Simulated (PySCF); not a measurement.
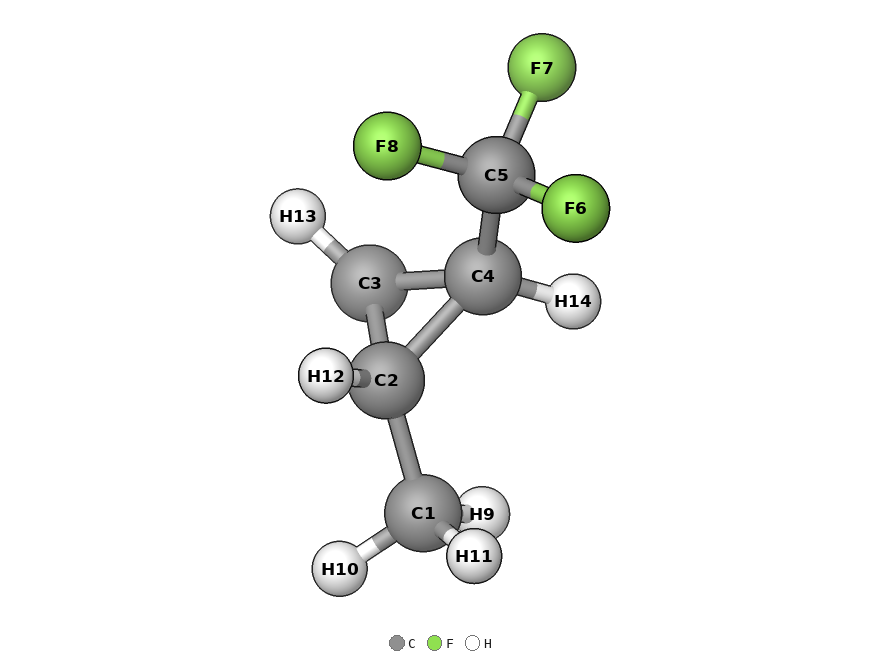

The species is neutral and a spin doublet. The geometry was computed by an optimisation with GFN2-xTB. No frequency run is at hand to confirm it as a minimum. Method: UKS B3LYP, pcH-1 on C F H, non-relativistic (PySCF 2.14.0). Fermi-contact and spin-dipolar terms alone, no spin-orbit part.

Which nucleus has the largest dipolar (anisotropic) hyperfine coupling?

13C at C3: principal values −77.1, −72.8, 149.9 MHz.

List the isotropic and dipolar parts for the nuclei with the largest dipolar parts, one of each equivalent set.

```
atom  isotope  a_iso (MHz)   dipolar part (MHz)
  C3      13C        270.9  −77.1, −72.8, 149.9
 H13       1H        −18.2    −34.4, −3.9, 38.3
  F6      19F         16.4   −13.3, −13.2, 26.5
  F8      19F          1.0     −9.0, −2.9, 11.9
 H14       1H         78.5      −6.3, −3.7, 9.9
  C1      13C         43.0      −4.0, −3.5, 7.5
 H12       1H         64.6      −5.5, −1.8, 7.4
  H9       1H         −2.8      −5.0, −2.3, 7.2
```

Timing: the PySCF run behind this (14 atoms in its input) took 49 s of wall time on one thread of Arm Neoverse V2, with a peak memory of 0.96 GiB. The host was shared, so the time is rough.
